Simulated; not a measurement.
# Simulated STM of Cu(100)-(3x1)-Li, hollow site

Aim: Tersoff-Hamann images and vacuum spectra of Cu(100)-(3x1)-Li, hollow site.

Calculated with an electronic-structure code; plane-wave DFT, PBE-D3(BJ), built-in PAW, in the first sound run; inputs show where later runs differ.

## Step 1: Set-up

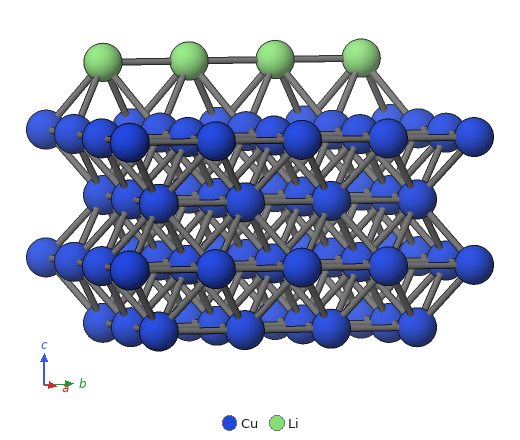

The starting structure, seen from the side, with the c axis up (copper blue, lithium green). 1×4×1 cells are drawn. Some periodic images of atoms are drawn too.

The cell holds 13 atoms: 12 Cu and 1 Li. Its edges and angles: a = 7.658 Å, b = 2.553 Å, c = 24.357 Å, α = 90.0°, β = 90.0°, γ = 90.0°. Vacuum lies along c.

## Step 2: Relaxation

The structure is relaxed first, because levels and dipoles at a surface follow the positions of the outer atoms.

The input, input.yaml:

```yaml
crystal:
  lattice:
    - [7.6579664403, 0.0, 0.0]
    - [0.0, 2.5526554801, 0.0]
    - [0.0, 0.0, 24.3572602812]
  atoms:
    - { symbol: Cu, position: [0.16666667, 0.5, 0.3489719247] }
    - { symbol: Cu, position: [0.5, 0.5, 0.3489719247] }
    - { symbol: Cu, position: [0.83333333, 0.5, 0.3489719247] }
    - { symbol: Cu, position: [0.0, 0.0, 0.4230771393] }
    - { symbol: Cu, position: [0.33333333, 0.0, 0.4230771393] }
    - { symbol: Cu, position: [0.66666667, 0.0, 0.4230771393] }
    - { symbol: Cu, position: [0.16666667, 0.5, 0.4971823539] }
    - { symbol: Cu, position: [0.5, 0.5, 0.4971823539] }
    - { symbol: Cu, position: [0.83333333, 0.5, 0.4971823539] }
    - { symbol: Cu, position: [0.0, 0.0, 0.5712875684] }
    - { symbol: Cu, position: [0.33333333, 0.0, 0.5712875684] }
    - { symbol: Cu, position: [0.66666667, 0.0, 0.5712875684] }
    - { symbol: Li, position: [0.1666666667, 0.5, 0.6510280753] }
kpoints:
  mp_grid: { grid: [4, 11, 1] }
hamiltonian:
  xc: pbe
  dispersion: d3bj
scf:
  occupations: { method: fermi_dirac, width: 0.1 }
  convergence: { dr2_threshold: 1.0e-08 }
efield:
  axis: 3
  dipole_correction: true
  ramp_position: 0.97
  ramp_width: 0.06
relax:
  f_tol: 0.015
  max_steps: 90
  constraints: [{ sites: [0, 1, 2, 3, 4, 5] }]
output:
  write_potential: true
  write_density: true
  volumetric_format: npy
```

Launch:

```console
> dft run input.yaml --threads 4 --pin off --max-ram 6144MiB --backend cpu --events-out ev --progress --plain --runs-dir out
```

Numbers of over 12 decimals in the logs are rounded to 6 here.

Output:

```text
Engine: dft, aarch64-unknown-linux-gnu
Pseudopotentials: kind: paw
Pseudopotential: Cu, paw, valence charge 19, recommended cutoff 420 eV (normal), Cu.paw
Pseudopotential: Li, paw, valence charge 3, recommended cutoff 420 eV (normal), Li.paw
Functional definition: PBE
  parameter kappa = 0.804
  parameter beta = 0.066725
  exchange = pbe_x(kappa = kappa, mu = beta*pi^2/3)
  correlation = pbe_c(beta = beta)
Crystal: 13 atoms, lattice volume = 476.139 Å³
Basis set: ecut = 420 eV, 9357 PW (Γ), exchange–correlation on 108×36×360 points (8 copies of the dense FFT grid, shifted against one another)
Bands: 139, of which v1, the nominal top of the filled ones, is band 116 counted from 1 (115 counted from 0)
Symmetry: 4 space group operations
Space group: Pmm2 (ITA 25), of the structure as read, at distance tolerance 7.8e-5 Å
k-points: 18 of 44
Non-local potential: Cu, projectors of the file, l = 0: 3, l = 1: 2, l = 2: 3, l = 3: 1
Non-local potential: Li, projectors of the file, l = 0: 3, l = 1: 2, l = 2: 1
PAW form: soft (Blöchl's): semilocal exchange-correlation on the pseudo side does not see the compensation charge
PAW one-centre angular grid: Cu, 590 points (default); XC on 64 Gauss nodes
PAW one-centre angular grid: Li, 110 points (default); XC on 64 Gauss nodes
Initial density: superposition of atomic densities (neutral atoms: chi_scale 0, normalization atom), corrected by the library's trained network
Initial wavefunctions: pseudopotential atomic-orbital guess
Functional: x = pbe(κ = 0.804, μ = 0.219515), c = pbe(β = 0.066725)
SCF iter   1: F=—  HF=-79708.684603 eV  |F-HF|=—  |Δ(HF+E_count)|=         —  Δρ=2.53e-3  dr2=5.24e-1  ethr=1.77e-3  p=0.196 e·Å  D=7.44e-2 V/Å  ΔV_dip=-1.81 eV  dr2_dipole=1.70e-1  V_vac-E_F(+/−)=2.70/4.51 eV  ⟨swp⟩=7.2  Hψ=10369  notcnv=0  defer=86
efield: sawtooth ramp at fractional position 0.9700 (set: `efield.ramp_position`, or a place that a band, a saddle search or an elastic batch's reference lends), width 0.0600; the density the first Hamiltonian is built on has a dipole p = 0.196 e·Å; the dipole correction subtracts the counter field D = 7.44e-2 V/Å, which shifts the + side's vacuum level by -1.81 eV against the − side's; the planar-averaged density in the ramp window peaks in size at 3.4e-5 e/Å³
preconditioner: auto → LDOS  [metal: Δε(μ)=0.035 eV  Ē_g=7.263 eV  σ=0.100 eV  W_gap=0.09  n_scr=78 (ndim 8)  ℏωp=19.6 eV  f_vac=0.630  D(μ)=4.38/eV (n_scr^D=22)  β→1.0]
SCF iter   2: F=—  HF=-79708.674767 eV  |F-HF|=—  |Δ(HF+E_count)|=   9.84e-3  Δρ=3.09e-3  dr2=3.81e-2  ethr=2.27e-4  p=0.179 e·Å  D=6.81e-2 V/Å  ΔV_dip=-1.66 eV  dr2_dipole=2.47e-5  V_vac-E_F(+/−)=2.88/4.54 eV  ⟨swp⟩=2.5  Hψ=3095  notcnv=0  defer=181
SCF iter   3: F=—  HF=-79708.672986 eV  |F-HF|=—  |Δ(HF+E_count)|=   1.78e-3  Δρ=2.35e-3  dr2=1.58e-2  ethr=1.65e-5  p=0.177 e·Å  D=6.72e-2 V/Å  ΔV_dip=-1.64 eV  dr2_dipole=2.56e-5  V_vac-E_F(+/−)=2.90/4.54 eV  ⟨swp⟩=2.2  Hψ=3927  notcnv=0  defer=181
SCF iter   4: F=—  HF=-79708.670925 eV  |F-HF|=—  |Δ(HF+E_count)|=   2.06e-3  Δρ=9.56e-4  dr2=3.68e-3  ethr=6.84e-6  p=0.175 e·Å  D=6.67e-2 V/Å  ΔV_dip=-1.62 eV  dr2_dipole=3.09e-4  V_vac-E_F(+/−)=2.90/4.52 eV  ⟨swp⟩=2.1  Hψ=3533  notcnv=0  defer=181
SCF iter   5: F=—  HF=-79708.670635 eV  |F-HF|=—  |Δ(HF+E_count)|=   2.89e-4  Δρ=2.68e-4  dr2=3.42e-4  ethr=1.59e-6  p=0.175 e·Å  D=6.65e-2 V/Å  ΔV_dip=-1.62 eV  dr2_dipole=2.02e-5  V_vac-E_F(+/−)=2.91/4.53 eV  ⟨swp⟩=2.2  Hψ=3466  notcnv=0  defer=181
SCF iter   6: F=—  HF=-79708.670642 eV  |F-HF|=—  |Δ(HF+E_count)|=   6.97e-6  Δρ=8.87e-5  dr2=5.07e-5  ethr=1.48e-7  p=0.175 e·Å  D=6.64e-2 V/Å  ΔV_dip=-1.62 eV  dr2_dipole=2.83e-6  V_vac-E_F(+/−)=2.91/4.53 eV  ⟨swp⟩=2.0  Hψ=3523  notcnv=0  defer=181
SCF iter   7: F=—  HF=-79708.670678 eV  |F-HF|=—  |Δ(HF+E_count)|=   3.56e-5  Δρ=2.92e-5  dr2=5.45e-6  ethr=2.19e-8  p=0.174 e·Å  D=6.63e-2 V/Å  ΔV_dip=-1.62 eV  dr2_dipole=1.09e-7  V_vac-E_F(+/−)=2.92/4.53 eV  ⟨swp⟩=2.1  Hψ=3517  notcnv=0  defer=181
SCF iter   8: F=—  HF=-79708.671158 eV  |F-HF|=—  |Δ(HF+E_count)|=   4.80e-4  Δρ=3.49e-5  dr2=4.31e-6  ethr=2.36e-9  p=0.174 e·Å  D=6.62e-2 V/Å  ΔV_dip=-1.61 eV  dr2_dipole=1.13e-8  V_vac-E_F(+/−)=2.92/4.53 eV  ⟨swp⟩=2.6  Hψ=4098  notcnv=0  defer=179
SCF iter   9: F=—  HF=-79708.671159 eV  |F-HF|=—  |Δ(HF+E_count)|=   2.40e-7  Δρ=1.16e-5  dr2=7.13e-7  ethr=1.86e-9  p=0.174 e·Å  D=6.62e-2 V/Å  ΔV_dip=-1.61 eV  dr2_dipole=1.17e-8  V_vac-E_F(+/−)=2.92/4.53 eV  ⟨swp⟩=2.1  Hψ=3484  notcnv=0  defer=179
SCF iter  10: F=—  HF=-79708.671159 eV  |F-HF|=—  |Δ(HF+E_count)|=   4.10e-7  Δρ=5.26e-6  dr2=1.32e-7  ethr=3.09e-10  p=0.174 e·Å  D=6.62e-2 V/Å  ΔV_dip=-1.61 eV  dr2_dipole=5.29e-9  V_vac-E_F(+/−)=2.92/4.53 eV  ⟨swp⟩=2.5  Hψ=3493  notcnv=0  defer=179
SCF iter  11: F=—  HF=-79708.671159 eV  |F-HF|=—  |Δ(HF+E_count)|=   2.73e-7  Δρ=5.54e-6  dr2=1.15e-7  ethr=5.71e-11  p=0.174 e·Å  D=6.61e-2 V/Å  ΔV_dip=-1.61 eV  dr2_dipole=1.71e-9  V_vac-E_F(+/−)=2.92/4.53 eV  ⟨swp⟩=2.4  Hψ=4285  notcnv=0  defer=179
SCF iter  12: F=-79708.671159 eV  HF=-79708.671159 eV  |F-HF|=3.44e-8  |Δ(HF+E_count)|=   1.65e-7  Δρ=8.68e-7  dr2=7.15e-9  ethr=4.33e-12  p=0.174 e·Å  D=6.61e-2 V/Å  ΔV_dip=-1.61 eV  dr2_dipole=3.75e-10  V_vac-E_F(+/−)=2.92/4.53 eV  ⟨swp⟩=7.8  Hψ=17444  notcnv=0
SCF 1 converged in 12 iterations: F = -79708.671159 eV  dr2 = 7.15e-9
  greatest PAW one-centre occupation: 1.000 electrons in one spin orbital (limit 2), on the Cu atom at site 2 (counted from 0), in its partial waves of l = 0
relax step   1: F+E_penalty+E_count = -79708.67115945 eV  Δ(F+E_penalty+E_count) = +0.000e0 eV  max|allowed force component| = 4.144e-1 eV/Å  Δτ_max = 0.0000 Å  (12 SCF iters, accepted)
Initial density: handed on by an earlier stage of this run
Initial wavefunctions: those handed on with the density
iter 1 solved again at ethr=2.53e-5 eV; its pass at ethr=3.10e-3 eV (dr2=5.85e-2 eV) is discarded
SCF iter   1: F=—  HF=-79708.736559 eV  |F-HF|=—  |Δ(HF+E_count)|=         —  Δρ=2.70e-3  dr2=8.20e-2  ethr=2.53e-5  p=0.174 e·Å  D=6.61e-2 V/Å  ΔV_dip=-1.61 eV  dr2_dipole=4.62e-3  V_vac-E_F(+/−)=2.94/4.56 eV  ⟨swp⟩=2.0  Hψ=8524  notcnv=0  defer=196
[...]
SCF iter   1: F=—  HF=-79708.729340 eV  |F-HF|=—  |Δ(HF+E_count)|=         —  Δρ=6.99e-4  dr2=1.72e-3  ethr=6.68e-6  p=0.171 e·Å  D=6.50e-2 V/Å  ΔV_dip=-1.58 eV  dr2_dipole=1.45e-4  V_vac-E_F(+/−)=2.97/4.55 eV  ⟨swp⟩=3.5  Hψ=4753  notcnv=0  defer=203
efield: sawtooth ramp at fractional position 0.9700 (set: `efield.ramp_position`, or a place that a band, a saddle search or an elastic batch's reference lends), width 0.0600; the density the first Hamiltonian is built on has a dipole p = 0.171 e·Å; the dipole correction subtracts the counter field D = 6.50e-2 V/Å, which shifts the + side's vacuum level by -1.58 eV against the − side's; the planar-averaged density in the ramp window peaks in size at 2.6e-5 e/Å³
preconditioner: auto → LDOS  [metal: Δε(μ)=0.061 eV  Ē_g=7.510 eV  σ=0.100 eV  W_gap=0.15  n_scr=78 (ndim 8)  ℏωp=19.6 eV  f_vac=0.635  D(μ)=4.02/eV (n_scr^D=22)  β→1.0]
SCF iter   2: F=—  HF=-79708.728782 eV  |F-HF|=—  |Δ(HF+E_count)|=   5.58e-4  Δρ=3.96e-4  dr2=9.11e-4  ethr=7.44e-7  p=0.172 e·Å  D=6.54e-2 V/Å  ΔV_dip=-1.59 eV  dr2_dipole=3.25e-5  V_vac-E_F(+/−)=2.96/4.56 eV  ⟨swp⟩=2.0  Hψ=4486  notcnv=0  defer=200
SCF iter   3: F=—  HF=-79708.728795 eV  |F-HF|=—  |Δ(HF+E_count)|=   1.31e-5  Δρ=5.94e-4  dr2=1.02e-3  ethr=3.94e-7  p=0.172 e·Å  D=6.52e-2 V/Å  ΔV_dip=-1.59 eV  dr2_dipole=1.16e-6  V_vac-E_F(+/−)=2.97/4.56 eV  ⟨swp⟩=2.1  Hψ=4323  notcnv=0  defer=200
SCF iter   4: F=—  HF=-79708.728629 eV  |F-HF|=—  |Δ(HF+E_count)|=   1.66e-4  Δρ=1.01e-4  dr2=4.68e-5  ethr=3.94e-7  p=0.172 e·Å  D=6.52e-2 V/Å  ΔV_dip=-1.59 eV  dr2_dipole=1.18e-6  V_vac-E_F(+/−)=2.97/4.56 eV  ⟨swp⟩=2.0  Hψ=3387  notcnv=0  defer=200
SCF iter   5: F=—  HF=-79708.728633 eV  |F-HF|=—  |Δ(HF+E_count)|=   4.51e-6  Δρ=5.76e-5  dr2=1.10e-5  ethr=2.03e-8  p=0.171 e·Å  D=6.51e-2 V/Å  ΔV_dip=-1.59 eV  dr2_dipole=3.08e-7  V_vac-E_F(+/−)=2.97/4.56 eV  ⟨swp⟩=2.0  Hψ=3750  notcnv=0  defer=200
SCF iter   6: F=—  HF=-79708.729088 eV  |F-HF|=—  |Δ(HF+E_count)|=   4.54e-4  Δρ=2.08e-5  dr2=1.71e-6  ethr=4.78e-9  p=0.171 e·Å  D=6.51e-2 V/Å  ΔV_dip=-1.58 eV  dr2_dipole=9.39e-8  V_vac-E_F(+/−)=2.97/4.56 eV  ⟨swp⟩=2.0  Hψ=3860  notcnv=0  defer=200
SCF iter   7: F=—  HF=-79708.729089 eV  |F-HF|=—  |Δ(HF+E_count)|=   7.76e-7  Δρ=6.43e-6  dr2=2.71e-7  ethr=7.42e-10  p=0.171 e·Å  D=6.50e-2 V/Å  ΔV_dip=-1.58 eV  dr2_dipole=5.60e-8  V_vac-E_F(+/−)=2.97/4.56 eV  ⟨swp⟩=2.3  Hψ=4309  notcnv=0  defer=200
SCF iter   8: F=—  HF=-79708.729089 eV  |F-HF|=—  |Δ(HF+E_count)|=   1.95e-7  Δρ=7.92e-6  dr2=2.07e-7  ethr=1.17e-10  p=0.171 e·Å  D=6.50e-2 V/Å  ΔV_dip=-1.58 eV  dr2_dipole=4.17e-9  V_vac-E_F(+/−)=2.97/4.56 eV  ⟨swp⟩=3.4  Hψ=5149  notcnv=0  defer=200
SCF iter   9: F=—  HF=-79708.729089 eV  |F-HF|=—  |Δ(HF+E_count)|=   2.55e-8  Δρ=1.67e-6  dr2=1.51e-8  ethr=8.96e-11  p=0.171 e·Å  D=6.49e-2 V/Å  ΔV_dip=-1.58 eV  dr2_dipole=1.70e-9  V_vac-E_F(+/−)=2.97/4.56 eV  ⟨swp⟩=2.1  Hψ=3465  notcnv=0  defer=200
SCF iter  10: F=-79708.729089 eV  HF=-79708.729089 eV  |F-HF|=7.83e-9  |Δ(HF+E_count)|=   6.24e-8  Δρ=1.01e-6  dr2=4.52e-9  ethr=4.33e-12  p=0.171 e·Å  D=6.49e-2 V/Å  ΔV_dip=-1.58 eV  dr2_dipole=1.24e-10  V_vac-E_F(+/−)=2.97/4.56 eV  ⟨swp⟩=9.1  Hψ=15792  notcnv=0
SCF 4 converged in 10 iterations: F = -79708.729089 eV  dr2 = 4.52e-9
relax step   4: F+E_penalty+E_count = -79708.72908878 eV  Δ(F+E_penalty+E_count) = -6.476e-4 eV  max|allowed force component| = 4.398e-3 eV/Å  Δτ_max = 0.0129 Å  (10 SCF iters, accepted)
NSCF: frozen V_eff on 18 k-points
the band table was solved once a step of the walk had ended and its energy, with any forces and stress, was formed, with the checks that follow a solve (12602 applications of the Hamiltonian). They found nothing against the state; the energy, forces and stress were not computed again (output.eigenvalues in the input reference)
WARN: The input density's exchange-correlation potential varies sharply where the density is thin. Do not read a vacuum level from v_tot or v_xc, or from such a field of the output density. On a cell that repeats whose density bears no net charge and no dipole along the vacuum's axis use v_es (v_loc + v_h of the components); under efield.dipole_correction with no amplitude use v_es + v_field, which holds any external [...]
SCF converged after 10 iterations
Free energy (F): -79708.729089 eV
Harris-Foulkes:  -79708.729089 eV  (|F-HF|=7.83e-9)
Internal energy: -79708.593096 eV  (E = F + TS)
E sigma→0 (E₀):  -79708.661092 eV
Entropy (-TS):   -0.135993 eV (-10.461 meV/atom)
Fermi energy:    2.578373 eV
Dipole field:    D = 0.064918 V/Å  (p = 0.170819 e·Å, saw-weighted, corrected)
Work function:   Φ+ = 2.9750 eV   Φ− = 4.5562 eV
Levels:          The Fermi level and band energies are counted from a zero that moves with the ramp; work functions are not
--- Per-component energies (eV) ---
  E_band       = -7603.946165
  E_kinetic    = 3619.295994
  E_local      = -551014.747041  (includes V_loc(G=0)·N_el)
  E_nonlocal   = 4659.924538
  E_hartree    = 270985.149007
  E_xc         = -1078.472915
  E_vxc        = -1391.070052  (∫ρ·V_xc dr)
  E_paw        = -19990.086005  (= ΣΔE_a)
  E_vpaw       = -5461.752402  (= ΣTr[D̂ρ^β])
  E_aug_tail   = 0.003378  (compensation charges beyond the density's cutoff)
  E_efield     = 0.005545  (sawtooth field / dipole correction)
  E_vefield    = 14.073243  (∫n·V_field dr)
  E_ewald      = 213115.574372
  E_disp       = -5.239967  (pairwise vdW)
  E_smearing   = -0.135993  (= −TS)
  E_closure    = -0.000000  (closes the sum)
  Σ components = -79708.729089   (vs F -79708.729089, Δ=0.00e0)
--- Forces (eV/Å), atoms counted from 1 ---
  atom   1  Cu     0.00000000     0.00000000     0.26599031
  atom   2  Cu    -0.00531595     0.00000000     0.25215611
  atom   3  Cu     0.00531595     0.00000000     0.25215611
  atom   4  Cu    -0.01466488     0.00000000    -0.23060687
  atom   5  Cu     0.01466488     0.00000000    -0.23060687
  atom   6  Cu     0.00000000     0.00000000    -0.30354862
  atom   7  Cu     0.00000000     0.00000000     0.00439814
  atom   8  Cu     0.00035098     0.00000000    -0.00184454
  atom   9  Cu    -0.00035098     0.00000000    -0.00184454
  atom  10  Cu    -0.00097283     0.00000000    -0.00340036
  atom  11  Cu     0.00097283     0.00000000    -0.00340036
  atom  12  Cu     0.00000000     0.00000000     0.00081214
  atom  13  Li     0.00000000     0.00000000    -0.00027681
  max |Σ_I F_I| component: 1.62e-5 eV/Å
--- Band table (eV; the first three rows and the last of 18) ---
  k-point 0: bands = [... 112 lower, 1.0676, 1.0906, 1.1105, 1.1312, 1.5030, 1.7826, 2.0519, 3.0187, ... 19 higher]
  k-point 1: bands = [... 112 lower, 1.0602, 1.0913, 1.1018, 1.1337, 1.8465, 2.1053, 2.3602, 3.2957, ... 19 higher]
  k-point 2: bands = [... 112 lower, 1.0687, 1.1224, 1.4402, 1.4518, 2.4811, 2.7947, 3.0506, 3.9481, ... 19 higher]
  k-point 17: bands = [... 112 lower, 2.7386, 3.5750, 3.6341, 3.6503, 3.9405, 4.0607, 4.7530, 4.8558, ... 19 higher]
--- Relaxed structure (4 steps of the walk, 4 accepted, 0 SCFs on fresh bases) ---
  F+E_penalty+E_count = -79708.72908878 eV   max|allowed force component| = 4.398e-3 eV/Å
  atoms:
    - { symbol: Cu, position: [0.166667, 0.5, 0.3489719247] }
    - { symbol: Cu, position: [0.500000, 0.5, 0.3489719247] }
    - { symbol: Cu, position: [0.833333, 0.5, 0.3489719247] }
    - { symbol: Cu, position: [1.6666666615193186e-9, 0.0, 0.423077] }
    - { symbol: Cu, position: [0.333333, 0.0, 0.423077] }
    - { symbol: Cu, position: [0.666667, 0.0, 0.423077] }
    - { symbol: Cu, position: [0.166667, 0.5, 0.495852] }
    - { symbol: Cu, position: [0.500983, 0.5, 0.496135] }
    - { symbol: Cu, position: [0.832350, 0.5, 0.496135] }
    - { symbol: Cu, position: [-0.00264123, 0.0, 0.568289] }
    - { symbol: Cu, position: [0.335975, 0.0, 0.568289] }
    - { symbol: Cu, position: [0.666667, 0.0, 0.568956] }
    - { symbol: Li, position: [0.166667, 0.5, 0.640174] }
```

The job ended after 3.2 min (4 threads of Arm Neoverse V1, shared host; peak memory 1.9 GiB).

The steps of the relaxation:

```tsv
step	energy less that of the first step (eV)	largest force component (eV/Å)
1	0.0000	0.4144
2	-0.0497	0.0936
3	-0.0573	0.0370
4	-0.0579	0.0044
```

Forces are held to the 4 operations that the run works with; a distortion that breaks them can't arise in this run.

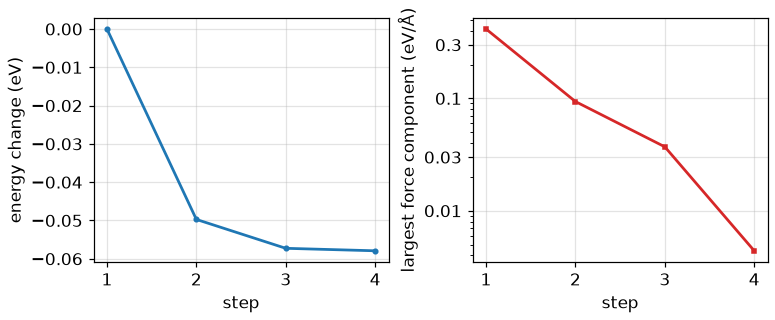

Energy and largest force along the relaxation.

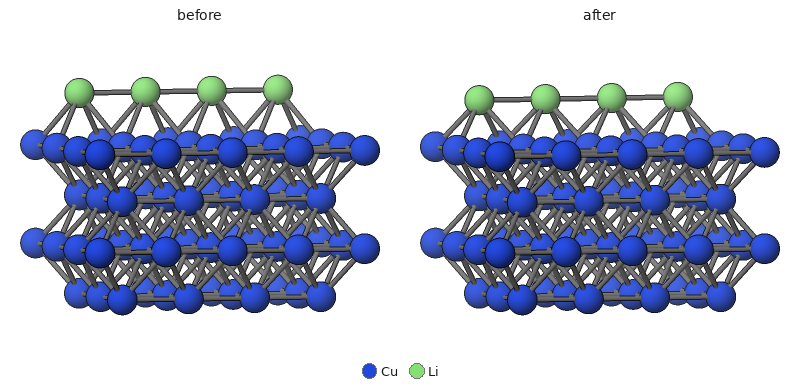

The structure before and after the relaxation, drawn at the same scale.

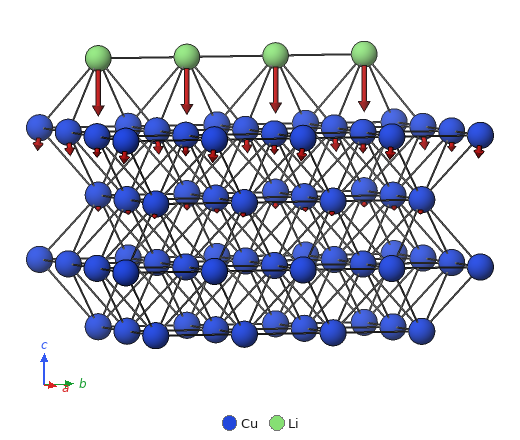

Displacements in the relaxation, exaggerated; the longest in the cell stands for 0.26 Å. 1×4×1 cells are drawn. Some periodic images of atoms are drawn too.

The atoms that moved most (Å):

```tsv
atom	dx	dy	dz	length
Li13	0.000	0.000	-0.264	0.264
Cu11	0.020	0.000	-0.073	0.076
Cu10	-0.020	0.000	-0.073	0.076
Cu12	0.000	0.000	-0.057	0.057
Cu7	0.000	0.000	-0.032	0.032
Cu8	0.008	0.000	-0.026	0.027
Cu9	-0.008	0.000	-0.026	0.027
```

This step gave:

* energy at zero smearing: -79708.6611 eV
* work function, upper face: 2.975 eV
* work function, lower face: 4.556 eV
* dipole along the normal: 0.1708 e·Å
* step between the vacuum levels: -1.581 eV

The relaxation took 4 steps and lowered the energy by 0.058 eV; the largest force on the free atoms ends at 0.0044 eV/Å.

The work function of the upper face is 2.98 eV.

(Continued in part 2 of 3.)

[Logs are printed without paths, hosts, clocks, repeated set-up lines and the standing remarks that a program may print on its own settings, such as how far it seeks lower states.]

[Hosts, paths, dates, database ids (printed as entryN), source tags and the programs' standing remarks are cut or masked in the printed files.]
